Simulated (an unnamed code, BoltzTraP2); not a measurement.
# SrTlI3 (invented, perovskite type): deformation potentials from strained cells

Aim: how do the band edges of SrTlI3 (invented, perovskite type) move and split under small strains? The cell was relaxed beforehand at this level; its volume lies 20.5 % under that of the starting entry.

Main program and level: unnamed code; DFT PBEsol, scalar-relativistic, plane waves, PAW.

### Step 1. Starting point

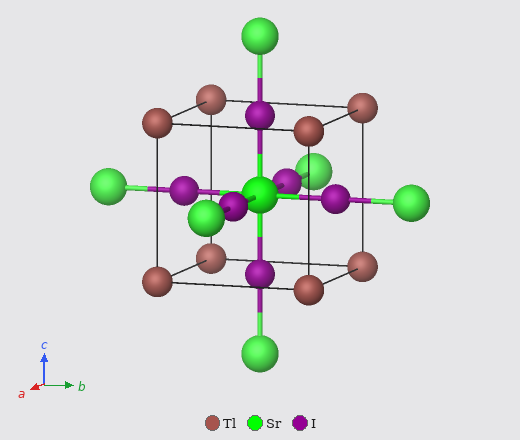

The cell as given, slightly off an axis (thallium brown, strontium green, iodine purple). Some periodic images of atoms are drawn too.

### Step 2. Tighter thresholds

The runs that follow take small differences, which need a base closer to rest than an ordinary relaxation gives.

Input file input.yaml:

```yaml
crystal:
  lattice:
    - [6.2629892074, 0.0, 0.0]
    - [0.0, 6.2629892074, 0.0]
    - [0.0, 0.0, 6.2629892074]
  atoms:
    - { symbol: Tl, position: [0.0, 0.0, 0.0] }
    - { symbol: Sr, position: [0.5, 0.5, 0.5] }
    - { symbol: I, position: [0.5, 0.5, 0.0] }
    - { symbol: I, position: [0.5, 0.0, 0.5] }
    - { symbol: I, position: [0.0, 0.5, 0.5] }
kpoints:
  mp_grid: { grid: [6, 6, 6] }
hamiltonian:
  xc: pbesol
scf:
  occupations: { method: fixed }
output:
  forces: true
  stress: true
  eigenvalues: true
relax:
  adjacent_minimum: "off"
  f_tol: 0.001
  max_steps: 60
  cell: { stress_tol: 0.01 }
```

On the command line:

```bash
> dft run input.yaml --threads 4 --pin off --max-ram 9216MiB --backend cpu --events-out ev --progress --plain --runs-dir out
```

Numbers of over 12 decimals in the logs are rounded to 6 here.

The log of the run:

```text
Engine: dft, x86_64-unknown-linux-gnu
Pseudopotentials: kind: paw
Pseudopotential: Tl, paw, valence charge 13, recommended cutoff 420 eV (normal), Tl.paw
Pseudopotential: Sr, paw, valence charge 10, recommended cutoff 420 eV (normal), Sr.paw
Pseudopotential: I, paw, valence charge 17, recommended cutoff 420 eV (normal), I.paw
Functional definition: PBEsol
  exchange = pbesol_x
[...]
F+E_penalty+E_count = -37090.09444635 eV   max|allowed force component| = 1.722e-29 eV/Å   (the final SCF, on the basis selected at the relaxed cell)
  cell:  # Å, volume = 245.5520 Å³
    - [6.262021, 0, 0]
    - [0, 6.262021, 0.0]
    - [0, 0.0, 6.262021]
  atoms:
    - { symbol: Tl, position: [0, 0, 0] }
    - { symbol: Sr, position: [0.5, 0.5, 0.5] }
    - { symbol: I, position: [0.5, 0.5, 0] }
    - { symbol: I, position: [0.5, 0, 0.5] }
    - { symbol: I, position: [0, 0.5, 0.5] }
[key lines of the parts left out:]
SCF converged after 7 iterations
Free energy (F): -37090.094446 eV
Fermi energy:    3.082660 eV
P = ⅓ Tr σ = -0.0091 GPa (-0.091 kbar)
```

Wall time 10 s (4 threads of Intel Xeon 6975P-C (Granite Rapids), shared host); peak memory 0.75 GiB; 37 s of CPU time.

Little changed from the start: no atom moved by 0.005 Å and no cell edge by 0.1 %.

Numbers from this step:

| Property | Result |
| --- | --- |
| free energy | -37090.0944 eV |
| pressure | -0.009117 GPa |
| energy per atom | -7418.0189 eV |
| volume per atom | 49.11 Å³ |
| VBM k | -0.5, -0.5, -0.5 |
| CBM k | 0, 0, -0.5 |
| gap on the ground-state mesh | 2.470 eV |
| direct gap on the ground-state mesh | 2.811 eV |

### Step 3. Effective masses

The curvature is taken from levels at small steps around each extremum, in 13 directions and at two step lengths.

Input file input.yaml:

```yaml
crystal:
  lattice:
    - [6.2620206224, 0.0, 0.0]
    - [0.0, 6.2620206224, 0.0]
    - [0.0, 0.0, 6.2620206224]
  atoms:
    - { symbol: Tl, position: [0.0, 0.0, 0.0] }
    - { symbol: Sr, position: [0.5, 0.5, 0.5] }
    - { symbol: I, position: [0.5, 0.5, 0.0] }
    - { symbol: I, position: [0.5, 0.0, 0.5] }
    - { symbol: I, position: [0.0, 0.5, 0.5] }
kpoints:
  mp_grid: { grid: [6, 6, 6] }
hamiltonian:
  xc: pbesol
scf:
  occupations: { method: gaussian, width: 0.01 }
  n_extra_bands: 11
output:
  eigenvalues: true
  eigenstates:
    kpoints:
      - [0.0, 0.0, -0.5]
      - [0.007973052, 0.0, -0.5]
      - [0.0, 0.007973052, -0.5]
      - [0.0, 0.0, -0.492026948]
      - [0.005637799, 0.005637799, -0.5]
      - [0.005637799, -0.005637799, -0.5]
      - [0.005637799, 0.0, -0.494362201]
      - [0.005637799, 0.0, -0.505637799]
      [... 257 more points cut here ...]
checkpoint:
  read: start.run
  write: ck
  compress: false
  write_wavefunctions: false
  write_every: 100000
```

The log of the run:

```text
Warning: checkpoint.read: basis.xc_grid differs: saved 2, current 1 (points along each axis for each point of the dense box; where the key is left out runs that use forces, runs that use the stress, dielectric runs by a finite field, finite-displacement phonons, runs of phonons.displacement_patterns under a GGA or a meta-GGA, phonons by method: dfpt, dielectric runs by the response, runs on support functions, runs on [...]
[...]
--- Band table (eV; the first three rows and the last of 20) ---
  k-point 0: bands = [... 33 lower, 2.4995, 2.7626, 2.7626, 2.7626, 6.7415, 6.7415, 6.7415, 7.1245, ... 7 higher]
  k-point 1: bands = [... 33 lower, 2.4676, 2.5449, 2.7261, 2.7261, 6.3214, 6.6141, 6.6141, 7.1483, ... 7 higher]
  k-point 2: bands = [... 33 lower, 2.2860, 2.4060, 2.7096, 2.7096, 5.7726, 6.4247, 6.4247, 7.1986, ... 7 higher]
  k-point 19: bands = [... 33 lower, 1.6424, 3.0827, 3.0827, 3.0827, 6.6938, 6.6938, 6.6938, 8.8202, ... 7 higher]
[key lines of the parts left out:]
SCF converged after 3 iterations
Free energy (F): -37090.094494 eV
Fermi energy:    4.317672 eV
```

It took 24 s on 4 threads; peak memory 1.7 GiB.

This step gave:

```yaml
free_energy: -37090.0945 eV
gap: 2.47 eV
least_direct_gap_at_the_extrema: 2.811 eV
```

Principal masses from central differences at 0.008 and 0.03 1/Å; none where several bands meet, where no mass tensor could be fitted or where the gap at the point is too small for a parabola. Band extrema:

```tsv
band	point	k1	k2	k3	valleys in the zone	degeneracy	E - E_VBM (eV)	direct gap there (eV)	m1 (m_e)	m2 (m_e)	m3 (m_e)	DOS mass of one valley (m_e)	conductivity mass (m_e)	non-parabolicity (1/eV)
conduction	X	0	0	-0.5	3	1	2.47	2.839	0.464	0.537	0.537	0.512	0.51	-
conduction	Γ-R 0.49	0.2432	0.2432	0.2432	8	1	2.623	2.948	0.37	0.881	0.881	0.66	0.603	-
conduction	M	0	-0.5	-0.5	3	1	2.807	2.811	0.531	0.964	0.964	0.79	0.758	-
valence	R	-0.5	-0.5	-0.5	1	3	0	3.611	-	-	-	-	-	-
valence	Γ	0	0	0	1	3	-0.3201	3.979	-	-	-	-	-	-
```

The refined gap is 2.470 eV, within a few meV of the value on the ground-state mesh. The valence top is threefold here, which spin–orbit coupling would split.

### Step 4. Strained cell: uniform, +0.5 %

Uniform scaling of the cell gives the volume potentials and the stiffness against it.

The cell differs from the one that the last finished run ended in (a 6.262 → 6.293 Å, b 6.262 → 6.293 Å, c 6.262 → 6.293 Å).

Input file input.yaml:

```yaml
crystal:
  lattice:
    - [6.2933307255, 0.0, 0.0]
    - [0.0, 6.2933307255, 0.0]
    - [0.0, 0.0, 6.2933307255]
  atoms:
    - { symbol: Tl, position: [0.0, 0.0, 0.0] }
    - { symbol: Sr, position: [0.5, 0.5, 0.5] }
    - { symbol: I, position: [0.5, 0.5, 0.0] }
    - { symbol: I, position: [0.5, 0.0, 0.5] }
    - { symbol: I, position: [0.0, 0.5, 0.5] }
kpoints:
  mp_grid: { grid: [4, 4, 4] }
hamiltonian:
  xc: pbesol
scf:
  occupations: { method: gaussian, width: 0.01 }
  n_extra_bands: 9
output:
  forces: true
  stress: true
  eigenvalues: true
  eigenstates:
    kpoints:
      - [0.0, 0.0, 0.5]
      - [0.0, 0.5, 0.0]
      - [0.5, 0.0, 0.0]
      - [-0.24318565, -0.24318565, -0.24318565]
      - [-0.24318565, -0.24318565, 0.24318565]
      - [-0.24318565, 0.24318565, -0.24318565]
      - [-0.24318565, 0.24318565, 0.24318565]
      - [0.0, 0.5, 0.5]
      - [0.5, 0.0, 0.5]
      - [0.5, 0.5, 0.0]
      - [0.5, 0.5, 0.5]
  write_potential: true
  volumetric_format: npy
```

The log of the run:

```text
[...]
Crystal: 5 atoms, lattice volume = 249.254 Å³
Basis set: ecut = 420 eV, 4945 PW (Γ), exchange–correlation on 90×90×90 points (8 copies of the dense FFT grid, shifted against one another)
Bands: 46, of which v1, the nominal top of the filled ones, is band 37 counted from 1 (36 counted from 0)
Symmetry: 48 space group operations
[...]
k-points: 10 of 64
[...]
k-point 0: bands = [... 33 lower, 2.3866, 2.6324, 2.6324, 2.6324, 6.5787, 6.5787, 6.5787, 7.0133, ... 5 higher]
  k-point 1: bands = [... 33 lower, 2.2700, 2.3259, 2.5845, 2.5845, 5.8796, 6.3611, 6.3611, 7.0609, ... 5 higher]
  k-point 2: bands = [... 33 lower, 2.1186, 2.2680, 2.5871, 2.5871, 5.4236, 6.1929, 6.1929, 7.1122, ... 5 higher]
  k-point 9: bands = [... 33 lower, 1.5379, 2.9532, 2.9532, 2.9532, 6.5329, 6.5329, 6.5329, 8.6712, ... 5 higher]
[key lines of the parts left out:]
SCF converged after 7 iterations
Free energy (F): -37090.090939 eV
Fermi energy:    4.188427 eV
P = ⅓ Tr σ = -0.2307 GPa (-2.307 kbar)
```

Wall time 2.6 s (4 threads); peak memory 0.69 GiB; 9.1 s of CPU time.

From the run's Fermi level; bands 1 to 37 are filled. Levels at the listed points:

```tsv
k1	k2	k3	band 35 (eV)	band 36 (eV)	band 37 (eV)	band 38 (eV)	band 39 (eV)	band 40 (eV)
0	0	0.5	-1.92	-1.601	-1.601	1.235	2.004	2.004
0	0.5	0	-1.92	-1.601	-1.601	1.235	2.004	2.004
0.5	0	0	-1.92	-1.601	-1.601	1.235	2.004	2.004
-0.2432	-0.2432	-0.2432	-1.615	-1.615	-1.551	1.388	2.16	2.16
-0.2432	-0.2432	0.2432	-1.615	-1.615	-1.551	1.388	2.16	2.16
-0.2432	0.2432	-0.2432	-1.615	-1.615	-1.551	1.388	2.16	2.16
-0.2432	0.2432	0.2432	-1.615	-1.615	-1.551	1.388	2.16	2.16
0	0.5	0.5	-2.15	-2.15	-1.24	1.571	1.934	1.934
0.5	0	0.5	-2.15	-2.15	-1.24	1.571	1.934	1.934
0.5	0.5	0	-2.15	-2.15	-1.24	1.571	1.934	1.934
0.5	0.5	0.5	-1.235	-1.235	-1.235	2.345	2.345	2.345
```

The pressure is -0.23 GPa.

The run ends at a pressure of -0.23 GPa.

### Step 5. Strained cell: uniform, -0.5 %

The opposite sign, so that central differences cancel the even orders.

The cell differs from the one that the last finished run ended in (a 6.293 → 6.231 Å, b 6.293 → 6.231 Å, c 6.293 → 6.231 Å).

input.yaml: that of step 4 with these lines changed.

```diff
@@ -2,5 +2,5 @@
   lattice:
-    - [6.2933307255, 0.0, 0.0]
-    - [0.0, 6.2933307255, 0.0]
-    - [0.0, 0.0, 6.2933307255]
+    - [6.2307105192, 0.0, 0.0]
+    - [0.0, 6.2307105192, 0.0]
+    - [0.0, 0.0, 6.2307105192]
   atoms:
```

The log of the run:

```text
[...]
Crystal: 5 atoms, lattice volume = 241.887 Å³
Basis set: ecut = 420 eV, 4729 PW (Γ), exchange–correlation on 90×90×90 points (8 copies of the dense FFT grid, shifted against one another)
Bands: 46, of which v1, the nominal top of the filled ones, is band 37 counted from 1 (36 counted from 0)
Symmetry: 48 space group operations
[...]
k-points: 10 of 64
[...]
k-point 0: bands = [... 33 lower, 2.6153, 2.8965, 2.8965, 2.8965, 6.9074, 6.9074, 6.9074, 7.2372, ... 5 higher]
  k-point 1: bands = [... 33 lower, 2.5077, 2.5496, 2.8429, 2.8429, 6.1662, 6.6707, 6.6707, 7.2866, ... 5 higher]
  k-point 2: bands = [... 33 lower, 2.3533, 2.4872, 2.8434, 2.8434, 5.6840, 6.4914, 6.4914, 7.3398, ... 5 higher]
  k-point 9: bands = [... 33 lower, 1.7495, 3.2155, 3.2155, 3.2155, 6.8576, 6.8576, 6.8576, 8.9723, ... 5 higher]
[key lines of the parts left out:]
SCF converged after 7 iterations
Free energy (F): -37090.091143 eV
Fermi energy:    4.449739 eV
P = ⅓ Tr σ = 0.2350 GPa (2.350 kbar)
```

Run time: 2.6 s. Hardware: 4 threads; peak memory 0.68 GiB.

From the run's Fermi level; bands 1 to 37 are filled. Levels at the listed points:

```tsv
k1	k2	k3	band 35 (eV)	band 36 (eV)	band 37 (eV)	band 38 (eV)	band 39 (eV)	band 40 (eV)
0	0	0.5	-1.962	-1.606	-1.606	1.234	2.042	2.042
0	0.5	0	-1.962	-1.606	-1.606	1.234	2.042	2.042
0.5	0	0	-1.962	-1.606	-1.606	1.234	2.042	2.042
-0.2432	-0.2432	-0.2432	-1.634	-1.634	-1.569	1.387	2.212	2.212
-0.2432	-0.2432	0.2432	-1.634	-1.634	-1.569	1.387	2.212	2.212
-0.2432	0.2432	-0.2432	-1.634	-1.634	-1.569	1.387	2.212	2.212
-0.2432	0.2432	0.2432	-1.634	-1.634	-1.569	1.387	2.212	2.212
0	0.5	0.5	-2.205	-2.205	-1.239	1.572	1.98	1.98
0.5	0	0.5	-2.205	-2.205	-1.239	1.572	1.98	1.98
0.5	0.5	0	-2.205	-2.205	-1.239	1.572	1.98	1.98
0.5	0.5	0.5	-1.234	-1.234	-1.234	2.408	2.408	2.408
```

The pressure is 0.24 GPa.

The run ends at a pressure of 0.24 GPa.

### Step 6. Strained cell: along z, +0.5 %

A stretch along z lowers the symmetry: it can split degenerate edges and shift valleys on the z axis against those on x and y.

The cell differs from the one that the last finished run ended in (a 6.231 → 6.262 Å, b 6.231 → 6.262 Å, c 6.231 → 6.293 Å).

input.yaml: that of step 5 with these lines changed.

```diff
@@ -2,5 +2,5 @@
   lattice:
-    - [6.2307105192, 0.0, 0.0]
-    - [0.0, 6.2307105192, 0.0]
-    - [0.0, 0.0, 6.2307105192]
+    - [6.2620206224, 0.0, 0.0]
+    - [0.0, 6.2620206224, 0.0]
+    - [0.0, 0.0, 6.2933307255]
   atoms:
```

The log of the run:

```text
[...]
Crystal: 5 atoms, lattice volume = 246.780 Å³
Basis set: ecut = 420 eV, 4833 PW (Γ), exchange–correlation on 90×90×90 points (8 copies of the dense FFT grid, shifted against one another)
Bands: 46, of which v1, the nominal top of the filled ones, is band 37 counted from 1 (36 counted from 0)
Symmetry: 16 space group operations
[...]
k-points: 18 of 64
[...]
k-point 0: bands = [... 33 lower, 2.4628, 2.7169, 2.7201, 2.7201, 6.6831, 6.6890, 6.6890, 7.0853, ... 5 higher]
  k-point 1: bands = [... 33 lower, 2.3473, 2.3989, 2.6735, 2.6735, 5.9767, 6.4684, 6.4684, 7.1320, ... 5 higher]
  k-point 2: bands = [... 33 lower, 2.1902, 2.3412, 2.6754, 2.6754, 5.5157, 6.2995, 6.2995, 7.1823, ... 5 higher]
  k-point 17: bands = [... 33 lower, 1.6143, 3.0358, 3.0358, 3.0462, 6.6367, 6.6416, 6.6416, 8.7684, ... 5 higher]
[key lines of the parts left out:]
SCF converged after 7 iterations
Free energy (F): -37090.092931 eV
Fermi energy:    4.276246 eV
P = ⅓ Tr σ = -0.0822 GPa (-0.822 kbar)
```

Run time: 4.1 s. Hardware: 4 threads; peak memory 0.73 GiB; 14 s of CPU time.

From the run's Fermi level; bands 1 to 37 are filled. Levels at the listed points:

```tsv
k1	k2	k3	band 35 (eV)	band 36 (eV)	band 37 (eV)	band 38 (eV)	band 39 (eV)	band 40 (eV)
0	0	0.5	-1.935	-1.601	-1.601	1.24	2.023	2.023
0	0.5	0	-1.937	-1.607	-1.607	1.23	2.011	2.011
0.5	0	0	-1.937	-1.607	-1.607	1.23	2.011	2.011
-0.2432	-0.2432	-0.2432	-1.625	-1.623	-1.559	1.386	2.171	2.18
-0.2432	-0.2432	0.2432	-1.625	-1.623	-1.559	1.386	2.171	2.18
-0.2432	0.2432	-0.2432	-1.625	-1.623	-1.559	1.386	2.171	2.18
-0.2432	0.2432	0.2432	-1.625	-1.623	-1.559	1.386	2.171	2.18
0	0.5	0.5	-2.173	-2.162	-1.245	1.573	1.938	1.947
0.5	0	0.5	-2.173	-2.162	-1.245	1.573	1.938	1.947
0.5	0.5	0	-2.176	-2.176	-1.234	1.564	1.956	1.956
0.5	0.5	0.5	-1.24	-1.24	-1.23	2.361	2.365	2.365
```

At this level the gap is 2.46 eV on the k-mesh of the self-consistent run, which can miss the band edges.

### Step 7. Strained cell: along z, -0.5 %

The same strain reversed: the difference of the two runs gives the linear term.

The cell differs from the one that the last finished run ended in (c 6.293 → 6.231 Å).

input.yaml: that of step 6 with these lines changed.

```diff
@@ -4,3 +4,3 @@
     - [0.0, 6.2620206224, 0.0]
-    - [0.0, 0.0, 6.2933307255]
+    - [0.0, 0.0, 6.2307105192]
   atoms:
```

The log of the run:

```text
[...]
Crystal: 5 atoms, lattice volume = 244.324 Å³
Basis set: ecut = 420 eV, 4777 PW (Γ), exchange–correlation on 90×90×90 points (8 copies of the dense FFT grid, shifted against one another)
Bands: 46, of which v1, the nominal top of the filled ones, is band 37 counted from 1 (36 counted from 0)
Symmetry: 16 space group operations
[...]
k-points: 18 of 64
[...]
k-point 0: bands = [... 33 lower, 2.5403, 2.8059, 2.8059, 2.8094, 6.7946, 6.7946, 6.8005, 7.1610, ... 5 higher]
  k-point 1: bands = [... 33 lower, 2.4279, 2.4745, 2.7508, 2.7508, 6.0667, 6.5611, 6.5611, 7.2139, ... 5 higher]
  k-point 2: bands = [... 33 lower, 2.2788, 2.4120, 2.7521, 2.7521, 5.5898, 6.3824, 6.3824, 7.2683, ... 5 higher]
  k-point 17: bands = [... 33 lower, 1.6847, 3.1198, 3.1301, 3.1301, 6.7466, 6.7466, 6.7513, 8.8699, ... 5 higher]
[key lines of the parts left out:]
SCF converged after 7 iterations
Free energy (F): -37090.093016 eV
Fermi energy:    4.359969 eV
P = ⅓ Tr σ = 0.0729 GPa (0.729 kbar)
```

It took 3.8 s on 4 threads; peak memory 0.72 GiB; 14 s of CPU time.

From the run's Fermi level; bands 1 to 37 are filled. Levels at the listed points:

```tsv
k1	k2	k3	band 35 (eV)	band 36 (eV)	band 37 (eV)	band 38 (eV)	band 39 (eV)	band 40 (eV)
0	0	0.5	-1.948	-1.608	-1.608	1.23	2.022	2.022
0	0.5	0	-1.946	-1.601	-1.601	1.24	2.035	2.035
0.5	0	0	-1.946	-1.601	-1.601	1.24	2.035	2.035
-0.2432	-0.2432	-0.2432	-1.628	-1.625	-1.562	1.389	2.192	2.2
-0.2432	-0.2432	0.2432	-1.628	-1.625	-1.562	1.389	2.192	2.2
-0.2432	0.2432	-0.2432	-1.628	-1.625	-1.562	1.389	2.192	2.2
-0.2432	0.2432	0.2432	-1.628	-1.625	-1.562	1.389	2.192	2.2
0	0.5	0.5	-2.194	-2.183	-1.234	1.571	1.966	1.975
0.5	0	0.5	-2.194	-2.183	-1.234	1.571	1.966	1.975
0.5	0.5	0	-2.179	-2.179	-1.245	1.58	1.957	1.957
0.5	0.5	0.5	-1.24	-1.23	-1.23	2.387	2.387	2.391
```

The run ends at a pressure of 0.07 GPa.

### Step 8. Strained cell: shear along [111], +0.5 %

A shear along [111] gives the trigonal potential and C44.

The cell differs from the one that the last finished run ended in (c 6.231 → 6.262 Å, α 90.0 → 89.4°, β 90.0 → 89.4°, γ 90.0 → 89.4°).

input.yaml: that of step 7 with these lines changed.

```diff
@@ -2,5 +2,5 @@
   lattice:
-    - [6.2620206224, 0.0, 0.0]
-    - [0.0, 6.2620206224, 0.0]
-    - [0.0, 0.0, 6.2307105192]
+    - [6.2620206224, 0.0313101031, 0.0313101031]
+    - [0.0313101031, 6.2620206224, 0.0313101031]
+    - [0.0313101031, 0.0313101031, 6.2620206224]
   atoms:
```

The log of the run:

```text
[...]
Crystal: 5 atoms, lattice volume = 245.534 Å³
Basis set: ecut = 420 eV, 4801 PW (Γ), exchange–correlation on 90×90×90 points (8 copies of the dense FFT grid, shifted against one another)
Bands: 46, of which v1, the nominal top of the filled ones, is band 37 counted from 1 (36 counted from 0)
Symmetry: 12 space group operations
[...]
k-points: 13 of 64
[...]
k-point 0: bands = [... 33 lower, 2.5251, 2.7389, 2.7787, 2.7787, 6.7143, 6.7573, 6.7573, 7.1236, ... 5 higher]
  k-point 1: bands = [... 33 lower, 2.3943, 2.4400, 2.6890, 2.7377, 6.0221, 6.4984, 6.5324, 7.1747, ... 5 higher]
  k-point 2: bands = [... 33 lower, 2.2351, 2.3771, 2.6872, 2.7418, 5.5530, 6.3215, 6.3613, 7.2277, ... 5 higher]
  k-point 12: bands = [... 33 lower, 1.6431, 3.0788, 3.0870, 3.0870, 6.6695, 6.7083, 6.7083, 8.8044, ... 5 higher]
[key lines of the parts left out:]
SCF converged after 7 iterations
Free energy (F): -37090.093371 eV
Fermi energy:    4.319984 eV
P = ⅓ Tr σ = -0.0064 GPa (-0.064 kbar)
```

Wall time 3.7 s (4 threads); peak memory 0.7 GiB.

From the run's Fermi level; bands 1 to 37 are filled. Levels at the listed points:

```tsv
k1	k2	k3	band 35 (eV)	band 36 (eV)	band 37 (eV)	band 38 (eV)	band 39 (eV)	band 40 (eV)
0	0	0.5	-1.943	-1.633	-1.578	1.233	2.002	2.041
0	0.5	0	-1.943	-1.633	-1.578	1.233	2.002	2.041
0.5	0	0	-1.943	-1.633	-1.578	1.233	2.002	2.041
-0.2432	-0.2432	-0.2432	-1.6	-1.6	-1.549	1.403	2.213	2.213
-0.2432	-0.2432	0.2432	-1.647	-1.631	-1.557	1.381	2.16	2.19
-0.2432	0.2432	-0.2432	-1.647	-1.631	-1.557	1.381	2.16	2.19
-0.2432	0.2432	0.2432	-1.647	-1.631	-1.557	1.381	2.16	2.19
0	0.5	0.5	-2.187	-2.171	-1.24	1.57	1.938	1.973
0.5	0	0.5	-2.187	-2.171	-1.24	1.57	1.938	1.973
0.5	0.5	0	-2.187	-2.171	-1.24	1.57	1.938	1.973
0.5	0.5	0.5	-1.241	-1.233	-1.233	2.35	2.388	2.388
```

The run ends at a pressure of -0.01 GPa.

(Continued in part 2 of 2.)

[Launcher and loader lines and one remark on files are left out of these logs.]

[Logs are printed without paths, hosts, clocks, repeated set-up lines and the standing remarks that a program may print on its own settings, such as how far it seeks lower states.]

[Hosts, paths, dates, database ids (printed as entryN), source tags and the programs' standing remarks are cut or masked in the printed files.]
